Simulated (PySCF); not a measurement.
# GeO: NMR shieldings, spin-spin couplings, relativistic core levels

What do calculations give for the NMR shieldings, spin-spin couplings, relativistic core levels of GeO (`[O]=[Ge]`)?

Programs: PySCF 2.14.0, with routines of our own; each step states its level. All values are computed. Atoms count from 0.

## 1. The system as given

2 atoms, charge 0, multiplicity 1; geometry from: GFN2-xTB.

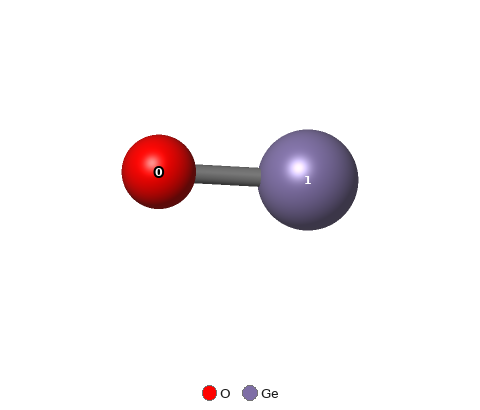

The starting geometry (oxygen red, germanium purple).

## 2. Optimising the geometry at PBE0-D3(BJ)/def2-SVP

The job: settings as JSON, then the geometry in Å.

```
{"job": {"xc": "PBE0", "basis": "def2-SVP", "d3": "d3bj", "grid": 1, "maxiter": 30, "shake": 0.01, "kind": "geom"}, "charge": 0, "multiplicity": 1}
O      0.809550    -0.028720     0.001660
Ge    -0.792060    -0.000100    -0.013790
```

Run with:

```console
$ OMP_NUM_THREADS=1 python heavy_run.py task.json out
```

The driver reads the jobs from task.json and runs them one after another.

Output:

```text
step   0  E = -2151.55915065  max force = 0.023090
step   1  E = -2151.55959587  max force = 0.005093
step   2  E = -2151.55961953  max force = 0.000178
step   3  E = -2151.55961949  max force = 0.000020
optimisation converged
```

It took 2.2 s on 1 thread of Arm Neoverse V1, shared host; peak memory 0.26 GiB.

The steps of the relaxation:

| step | energy from step 0 (eV) | largest force component (eV/Å) |
| --- | --- | --- |
| 0 | 0.0000 | 1.1873 |
| 1 | -0.0121 | 0.2619 |
| 2 | -0.0128 | 0.0092 |
| 3 | -0.0128 | 0.0010 |

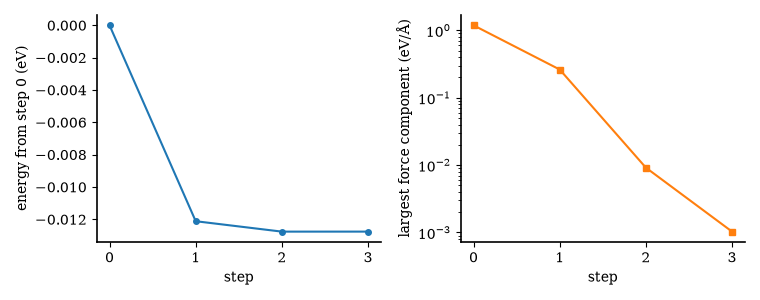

Energy and force, step by step.

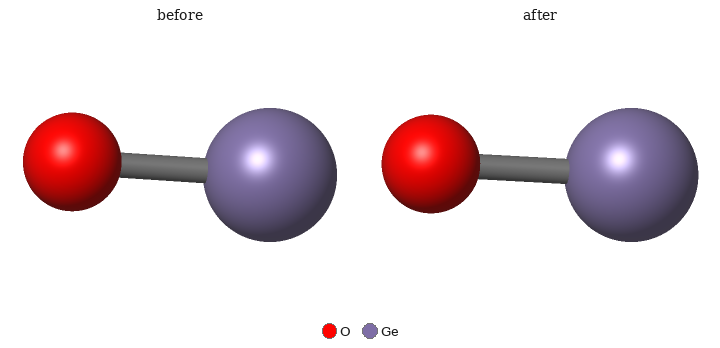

Before and after, at one scale.

The bond:

| bond | before (Å) | after (Å) | change (Å) |
| --- | --- | --- | --- |
| O0–Ge1 | 1.602 | 1.624 | +0.022 |

The final coordinates are the input of the step that follows.

| at the end point | value |
| --- | --- |
| point group (found at 0.08 Å tolerance) | Cinfv |
| rotational constants (GHz, main isotopes) | 14.580, 14.580 |
| dipole moment (D) | 3.03 |

## 3. NMR shieldings: PBE0/pcJ-2 Ge:dyall-v3z (triple-zeta basis), spin–orbit

The job: settings as JSON, then the geometry in Å.

```
{"job": {"kind": "hnmr", "xc": "PBE0", "basis": {"default": "pcJ-2", "Ge": "dyall-v3z"}, "rel": "so"}, "charge": 0, "multiplicity": 1}
O      0.821304    -0.038116     0.004539
Ge    -0.801449     0.009289    -0.016579
```

Level: PBE0/pcJ-2 Ge:dyall-v3z GIAO NMR shielding, X2C with spin-orbit coupling, screened-nuclear two-electron part, Gaussian nuclei, gas phase.

Output:

```text
spin-free SCF
coarse grid: 12600 points
cycle   1  E = -2173.5651322104  dE =  2.010e-01  |g| = 1.163e+00  |ddm| = 1.076e+00
cycle   2  E = -2169.4928145048  dE =  4.072e+00  |g| = 3.563e+00  |ddm| = 2.412e+00
cycle   3  E = -2173.8184257985  dE = -4.326e+00  |g| = 2.967e-01  |ddm| = 2.177e+00
cycle   4  E = -2173.8381191769  dE = -1.969e-02  |g| = 2.526e-01  |ddm| = 2.898e-01
cycle   5  E = -2173.8446438899  dE = -6.525e-03  |g| = 3.455e-02  |ddm| = 6.148e-02
cycle   6  E = -2173.8447362789  dE = -9.239e-05  |g| = 1.884e-02  |ddm| = 1.634e-02
cycle   7  E = -2173.8447983880  dE = -6.211e-05  |g| = 8.221e-03  |ddm| = 5.170e-03
cycle   8  E = -2173.8448124340  dE = -1.405e-05  |g| = 1.554e-03  |ddm| = 2.953e-03
cycle   9  E = -2173.8448129800  dE = -5.459e-07  |g| = 1.586e-04  |ddm| = 7.995e-04
final grid: 24248 points
cycle  10  E = -2173.8447690520  dE = -3.690e-07  |g| = 3.417e-03  |ddm| = 2.062e-04
cycle  11  E = -2173.8447690302  dE =  2.183e-08  |g| = 4.848e-04  |ddm| = 2.027e-04
cycle  12  E = -2173.8447688468  dE =  1.834e-07  |g| = 1.131e-03  |ddm| = 5.410e-04
cycle  13  E = -2173.8447690485  dE = -2.017e-07  |g| = 2.254e-04  |ddm| = 4.731e-04
cycle  14  E = -2173.8447690567  dE = -8.200e-09  |g| = 2.347e-06  |ddm| = 7.904e-05
converged SCF energy = -2173.8447690567
two-component SCF
cycle   1  E = -2173.8068009312  dE = -2.174e+03  |FDS-SDF| = 1.865e+01
cycle   2  E = -2173.8886053797  dE = -8.180e-02  |FDS-SDF| = 7.168e-02
cycle   3  E = -2173.8886797470  dE = -7.437e-05  |FDS-SDF| = 3.104e-03
cycle   4  E = -2173.8886849832  dE = -5.236e-06  |FDS-SDF| = 2.318e-03
cycle   5  E = -2173.8886858049  dE = -8.217e-07  |FDS-SDF| = 1.656e-03
cycle   6  E = -2173.8886866716  dE = -8.667e-07  |FDS-SDF| = 9.427e-04
cycle   7  E = -2173.8886869377  dE = -2.661e-07  |FDS-SDF| = 1.483e-04
cycle   8  E = -2173.8886869601  dE = -2.239e-08  |FDS-SDF| = 1.713e-05
converged, E = -2173.8886869601

Field gradients (au) and densities at the nuclei (bohr^-3)
atom        Vxx        Vyy        Vzz        centre      nuclear mean
  0 O      0.1632     0.1633    -0.3265        313.771        313.756
  1 Ge     2.4801     2.4802    -4.9603      31531.667      31170.030
without picture change
  1 Ge                          -5.1162                     53797.981

Core orbital energies (eV)
atom   shell        mean    spread
  1 Ge 1s       -11006.838   0.000
  1 Ge 2s        -1391.613   0.000
  1 Ge 3s         -177.070   0.000
  1 Ge 4s          -16.529   0.000
  1 Ge 2p1/2     -1236.329   0.000
  1 Ge 2p3/2     -1204.524   0.077
  1 Ge 3p1/2      -125.452   0.000
  1 Ge 3p3/2      -121.096   0.205
  1 Ge 3d3/2       -33.691   0.141
  1 Ge 3d5/2       -33.093   0.190

Shielding tensors (ppm)
atom      isotropic    diamagn.    paramagn.     s11        s22        s33       span
  0 O      -406.03      400.74     -806.78    -824.83    -824.83     431.56    1256.39
  1 Ge     1048.63     2647.57    -1598.94      58.80      58.80    3028.28    2969.48
```

It took 29 s on 1 thread of Arm Neoverse V1, shared host; peak memory 0.84 GiB.

In short:

| quantity | value |
| --- | --- |
| energy from spin-orbit coupling | -0.0439 Eh |

## 4. Spin-spin couplings: PBE0/pcJ-2 Ge:dyall-v3z (triple-zeta basis), spin–orbit

The job: settings as JSON, then the geometry in Å.

```
{"job": {"kind": "hj", "xc": "PBE0", "basis": {"default": "pcJ-2", "Ge": "dyall-v3z"}, "rel": "so", "atoms": [1]}, "charge": 0, "multiplicity": 1}
O      0.821304    -0.038116     0.004539
Ge    -0.801449     0.009289    -0.016579
```

Level: PBE0/pcJ-2 Ge:dyall-v3z indirect spin-spin coupling, X2C with spin-orbit coupling, screened-nuclear two-electron part, Gaussian nuclei, gas phase.

Output:

```text
spin-free SCF
coarse grid: 12600 points
cycle   1  E = -2173.5651322104  dE =  2.010e-01  |g| = 1.163e+00  |ddm| = 1.076e+00
cycle   2  E = -2169.4928145048  dE =  4.072e+00  |g| = 3.563e+00  |ddm| = 2.412e+00
cycle   3  E = -2173.8184257985  dE = -4.326e+00  |g| = 2.967e-01  |ddm| = 2.177e+00
cycle   4  E = -2173.8381191769  dE = -1.969e-02  |g| = 2.526e-01  |ddm| = 2.898e-01
cycle   5  E = -2173.8446438899  dE = -6.525e-03  |g| = 3.455e-02  |ddm| = 6.148e-02
cycle   6  E = -2173.8447362789  dE = -9.239e-05  |g| = 1.884e-02  |ddm| = 1.634e-02
cycle   7  E = -2173.8447983880  dE = -6.211e-05  |g| = 8.221e-03  |ddm| = 5.170e-03
cycle   8  E = -2173.8448124340  dE = -1.405e-05  |g| = 1.554e-03  |ddm| = 2.953e-03
cycle   9  E = -2173.8448129800  dE = -5.459e-07  |g| = 1.586e-04  |ddm| = 7.995e-04
final grid: 24248 points
cycle  10  E = -2173.8447690520  dE = -3.690e-07  |g| = 3.417e-03  |ddm| = 2.062e-04
cycle  11  E = -2173.8447690302  dE =  2.183e-08  |g| = 4.848e-04  |ddm| = 2.027e-04
cycle  12  E = -2173.8447688468  dE =  1.834e-07  |g| = 1.131e-03  |ddm| = 5.410e-04
cycle  13  E = -2173.8447690485  dE = -2.017e-07  |g| = 2.254e-04  |ddm| = 4.731e-04
cycle  14  E = -2173.8447690567  dE = -8.200e-09  |g| = 2.347e-06  |ddm| = 7.904e-05
converged SCF energy = -2173.8447690567
two-component SCF
cycle   1  E = -2173.8068009312  dE = -2.174e+03  |FDS-SDF| = 1.865e+01
cycle   2  E = -2173.8886053797  dE = -8.180e-02  |FDS-SDF| = 7.168e-02
cycle   3  E = -2173.8886797470  dE = -7.437e-05  |FDS-SDF| = 3.104e-03
cycle   4  E = -2173.8886849832  dE = -5.236e-06  |FDS-SDF| = 2.318e-03
cycle   5  E = -2173.8886858049  dE = -8.217e-07  |FDS-SDF| = 1.656e-03
cycle   6  E = -2173.8886866716  dE = -8.667e-07  |FDS-SDF| = 9.427e-04
cycle   7  E = -2173.8886869377  dE = -2.661e-07  |FDS-SDF| = 1.483e-04
cycle   8  E = -2173.8886869601  dE = -2.239e-08  |FDS-SDF| = 1.713e-05
converged, E = -2173.8886869601

Indirect spin-spin couplings
  i        j     bonds      J/Hz   K/1e19 T2/J   anisotropy/Hz
  1  73Ge   0  17O    1      -35.47     -622.27        96.2
```

Wall time 23 s (1 thread of Arm Neoverse V1, shared host); peak memory 0.6 GiB.

Key values:

| quantity | value |
| --- | --- |
| energy from spin-orbit coupling | -0.0439 Eh |

## 5. Relativistic core levels: PBE0/pcJ-2 Ge:dyall-v3z (triple-zeta basis), spin–orbit

The job: settings as JSON, then the geometry in Å.

```
{"job": {"kind": "hxps", "xc": "PBE0", "basis": {"default": "pcJ-2", "Ge": "dyall-v3z"}, "rel": "so", "holes": [[1, "2p"]]}, "charge": 0, "multiplicity": 1}
O      0.821304    -0.038116     0.004539
Ge    -0.801449     0.009289    -0.016579
```

With the program's defaults for keys left out, this is: PBE0/pcJ-2 Ge:dyall-v3z core ionisation, delta-SCF with one localised hole, X2C with spin-orbit coupling, screened-nuclear two-electron part, Gaussian nuclei, gas phase.

Output:

```text
spin-free SCF
coarse grid: 12600 points
cycle   1  E = -2173.5651322104  dE =  2.010e-01  |g| = 1.163e+00  |ddm| = 1.076e+00
cycle   2  E = -2169.4928145048  dE =  4.072e+00  |g| = 3.563e+00  |ddm| = 2.412e+00
cycle   3  E = -2173.8184257985  dE = -4.326e+00  |g| = 2.967e-01  |ddm| = 2.177e+00
cycle   4  E = -2173.8381191769  dE = -1.969e-02  |g| = 2.526e-01  |ddm| = 2.898e-01
cycle   5  E = -2173.8446438899  dE = -6.525e-03  |g| = 3.455e-02  |ddm| = 6.148e-02
cycle   6  E = -2173.8447362789  dE = -9.239e-05  |g| = 1.884e-02  |ddm| = 1.634e-02
cycle   7  E = -2173.8447983880  dE = -6.211e-05  |g| = 8.221e-03  |ddm| = 5.170e-03
cycle   8  E = -2173.8448124340  dE = -1.405e-05  |g| = 1.554e-03  |ddm| = 2.953e-03
cycle   9  E = -2173.8448129800  dE = -5.459e-07  |g| = 1.586e-04  |ddm| = 7.995e-04
final grid: 24248 points
cycle  10  E = -2173.8447690520  dE = -3.690e-07  |g| = 3.417e-03  |ddm| = 2.062e-04
cycle  11  E = -2173.8447690302  dE =  2.183e-08  |g| = 4.848e-04  |ddm| = 2.027e-04
cycle  12  E = -2173.8447688468  dE =  1.834e-07  |g| = 1.131e-03  |ddm| = 5.410e-04
cycle  13  E = -2173.8447690485  dE = -2.017e-07  |g| = 2.254e-04  |ddm| = 4.731e-04
cycle  14  E = -2173.8447690567  dE = -8.200e-09  |g| = 2.347e-06  |ddm| = 7.904e-05
converged SCF energy = -2173.8447690567
two-component SCF
cycle   1  E = -2173.8068009312  dE = -2.174e+03  |FDS-SDF| = 1.865e+01
cycle   2  E = -2173.8886053797  dE = -8.180e-02  |FDS-SDF| = 7.168e-02
cycle   3  E = -2173.8886797470  dE = -7.437e-05  |FDS-SDF| = 3.104e-03
cycle   4  E = -2173.8886849832  dE = -5.236e-06  |FDS-SDF| = 2.318e-03
cycle   5  E = -2173.8886858049  dE = -8.217e-07  |FDS-SDF| = 1.656e-03
cycle   6  E = -2173.8886866716  dE = -8.667e-07  |FDS-SDF| = 9.427e-04
cycle   7  E = -2173.8886869377  dE = -2.661e-07  |FDS-SDF| = 1.483e-04
cycle   8  E = -2173.8886869601  dE = -2.239e-08  |FDS-SDF| = 1.713e-05
converged, E = -2173.8886869601

Field gradients (au) and densities at the nuclei (bohr^-3)
atom        Vxx        Vyy        Vzz        centre      nuclear mean
  0 O      0.1632     0.1633    -0.3265        313.771        313.756
  1 Ge     2.4801     2.4802    -4.9603      31531.667      31170.030
without picture change
  1 Ge                          -5.1162                     53797.981

Core orbital energies (eV)
atom   shell        mean    spread
  1 Ge 1s       -11006.838   0.000
  1 Ge 2s        -1391.613   0.000
  1 Ge 3s         -177.070   0.000
  1 Ge 4s          -16.529   0.000
  1 Ge 2p1/2     -1236.329   0.000
  1 Ge 2p3/2     -1204.524   0.077
  1 Ge 3p1/2      -125.452   0.000
  1 Ge 3p3/2      -121.096   0.205
  1 Ge 3d3/2       -33.691   0.141
  1 Ge 3d5/2       -33.093   0.190

hole in 2p3/2 of atom 1
cycle   1  E = -2127.8952978909  dE = -2.128e+03  |FDS-SDF| = 6.556e+00
cycle   2  E = -2127.4281900805  dE =  4.671e-01  |FDS-SDF| = 5.808e+00
cycle   3  E = -2128.4849158376  dE = -1.057e+00  |FDS-SDF| = 1.678e+00
cycle   4  E = -2128.7210062137  dE = -2.361e-01  |FDS-SDF| = 1.104e+00
cycle   5  E = -2128.9602621009  dE = -2.393e-01  |FDS-SDF| = 1.370e-01
cycle   6  E = -2128.9644988563  dE = -4.237e-03  |FDS-SDF| = 3.204e-02
cycle   7  E = -2128.9647429269  dE = -2.441e-04  |FDS-SDF| = 4.057e-03
cycle   8  E = -2128.9647469128  dE = -3.986e-06  |FDS-SDF| = 1.637e-03
cycle   9  E = -2128.9647483379  dE = -1.425e-06  |FDS-SDF| = 5.147e-04
cycle  10  E = -2128.9647492418  dE = -9.038e-07  |FDS-SDF| = 4.185e-04
cycle  11  E = -2128.9647500677  dE = -8.259e-07  |FDS-SDF| = 1.698e-04
cycle  12  E = -2128.9647502108  dE = -1.431e-07  |FDS-SDF| = 8.278e-05
cycle  13  E = -2128.9647502302  dE = -1.938e-08  |FDS-SDF| = 3.627e-05
converged, E = -2128.9647502302

Core binding energies (eV)
atom   line    delta-SCF   -orbital   splitting
  1 Ge 2p3/2    1222.462    1204.52    31.806
```

Wall time 18 s (1 thread of Arm Neoverse V1, shared host); peak memory 0.68 GiB.

From this job:

| quantity | value |
| --- | --- |
| energy from spin-orbit coupling | -0.0439 Eh |

## 6. Outcome

| quantity | value |
| --- | --- |
| point group | Cinfv |
| rotational constants (main isotopes) | 14.58, 14.58 GHz |
| energy from spin-orbit coupling (step 3, PBE0/pcJ-2 Ge:dyall-v3z (triple-zeta basis), spin–orbit) | -0.0439 Eh |
| shieldings (step 3, PBE0/pcJ-2 Ge:dyall-v3z (triple-zeta basis), spin–orbit) | O0 -406.0, Ge1 1048.6 ppm |
| energy from spin-orbit coupling (step 4, PBE0/pcJ-2 Ge:dyall-v3z (triple-zeta basis), spin–orbit) | -0.0439 Eh |
| largest reduced coupling (step 4, PBE0/pcJ-2 Ge:dyall-v3z (triple-zeta basis), spin–orbit) | Ge1–O0: J = -35.5 Hz, K = -622·10¹⁹ T²/J |
| Ge1 2p3/2 binding energy (step 5, PBE0/pcJ-2 Ge:dyall-v3z (triple-zeta basis), spin–orbit) | 1222.5 eV, 2p1/2 1254.3 eV |
| energy from spin-orbit coupling (step 5, PBE0/pcJ-2 Ge:dyall-v3z (triple-zeta basis), spin–orbit) | -0.0439 Eh |

Over 3 steps the energy fell by 0.013 eV; of the close pairs, O0–Ge1 changed most, 1.602 to 1.624 Å. In step 3, Ge1 has the widest tensor, 2969 ppm.
